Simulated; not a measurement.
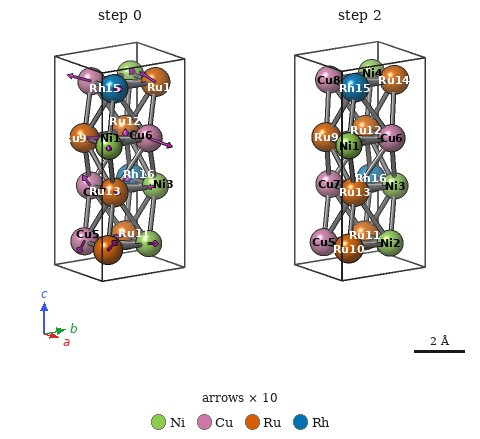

The structure of solid Cu$_{2}$Ni$_{2}$Ru$_{3}$Rh (a generated structure, set up in P1) (coarse preliminary run) before (left) and after (right) a relaxation, at one scale. The purple arrows give the displacements (the part carried along by the change of the cell is left out), 10 times their true length.

The picture is a ball-and-stick view of the cell of the calculation, seen slightly off an axis.

Case: elements placed on the hcp lattice with unlike neighbours.

Computed with DFT PBE, scalar-relativistic, plane waves, PAW.

Input
```yaml
crystal:
  lattice:
    - [2.63323712, -4.56090048, 0.0]
    - [2.63323714, 4.56090048, 0.0]
    - [0.0, 0.0, 8.4263588]
  atoms:
    - { symbol: Ni, position: [0.840966963, 0.1730773563, 0.6237724554], spin: 2.0 }
    - { symbol: Ni, position: [0.8297622579, 0.6616881958, 0.1233310713], spin: 2.0 }
    - { symbol: Ni, position: [0.6677287342, 0.8362796555, 0.3746186021], spin: 2.0 }
    - { symbol: Ni, position: [0.1628075462, 0.8258171911, 0.8736088077], spin: 2.0 }
    - { symbol: Cu, position: [0.3387347926, 0.1638789986, 0.1282379902] }
    - { symbol: Cu, position: [0.8241604439, 0.665265885, 0.6279825832] }
    - { symbol: Cu, position: [0.1683867546, 0.3318104349, 0.371328571] }
    - { symbol: Cu, position: [0.1740931004, 0.3439758544, 0.871180361] }
    - { symbol: Ru, position: [0.3307070405, 0.1662260294, 0.62356235] }
    - { symbol: Ru, position: [0.8350518321, 0.1643496388, 0.1256485475] }
    - { symbol: Ru, position: [0.3364212443, 0.6653215244, 0.1239092337] }
    - { symbol: Ru, position: [0.3339725276, 0.6667981188, 0.6294979252] }
    - { symbol: Ru, position: [0.6672146501, 0.33124084, 0.377340252] }
    - { symbol: Ru, position: [0.6687981975, 0.8367214216, 0.8740521126] }
    - { symbol: Rh, position: [0.6593855527, 0.3372848454, 0.8741144333] }
    - { symbol: Rh, position: [0.1620027318, 0.8311174203, 0.3728841899] }
  symmetry: { detect: false }
basis:
  ecutwfc: 420
kpoints:
  mp_grid: { grid: [3, 3, 2], shift: [0.0, 0.0, 0.5] }
hamiltonian:
  xc: pbe
scf:
  occupations: { method: gaussian, width: 0.1 }
  lower_state_search: "off"
output:
  forces: true
  stress: true
  eigenvalues: true
  populations: true
magnetization:
  spin_polarized: true
relax:
  adjacent_minimum: "off"
  f_tol: 0.04
  max_steps: 50
  cell: { stress_tol: 0.3 }
```

Launched with:
```bash
dft run input.yaml --threads 4 --pin off --max-ram 9216MiB --backend cpu --events-out ev --progress --plain --runs-dir out
```

Describe what moved and what it gained.

Answer. The run was cut off at its time limit before the relaxation converged, so the last structure is only a point on the way. The atom that moves furthest relative to the cell is Cu6 (0.12 Å roughly along [3 2 0]). Largest moves by element: Cu 0.12 Å, Ru 0.09 Å, Ni 0.06 Å, Rh 0.06 Å. The volume changes by +0.7 %, with a 5.266 → 5.231 Å (−0.7 %), b 5.266 → 5.292 Å (+0.5 %), c 8.426 → 8.476 Å (+0.6 %), α 90.0° → 90.3°, β 90.0° → 89.6°, γ 120.0° → 119.7°. Among the contacts that change: Cu8–Rh15 2.693 → 2.576 Å, Ni4–Cu8 2.568 → 2.681 Å, Cu8–Ru12 2.513 → 2.614 Å, Cu5–Ru13 2.579 → 2.680 Å. The space group stays P1 (No. 1). Over 2 geometry steps the energy falls by 17.6 meV per atom. Largest force component: 0.75 eV/Å at the start, 0.15 eV/Å at the end. Pressure: 2.47 GPa at the start and 0.55 GPa at the end. The program noted that the starting moments weren't kept.

Limits of the set-up: the k-point mesh is coarse for a cell with partly filled bands.

The PBE cell relaxation behind this (16 atoms in its input) was stopped at its time limit after 5.5 min of wall time on 4 threads of AMD EPYC 7R43 (Zen 3), with a peak memory of 1.3 GiB. The host was shared, so the time is rough. The program was a development build.
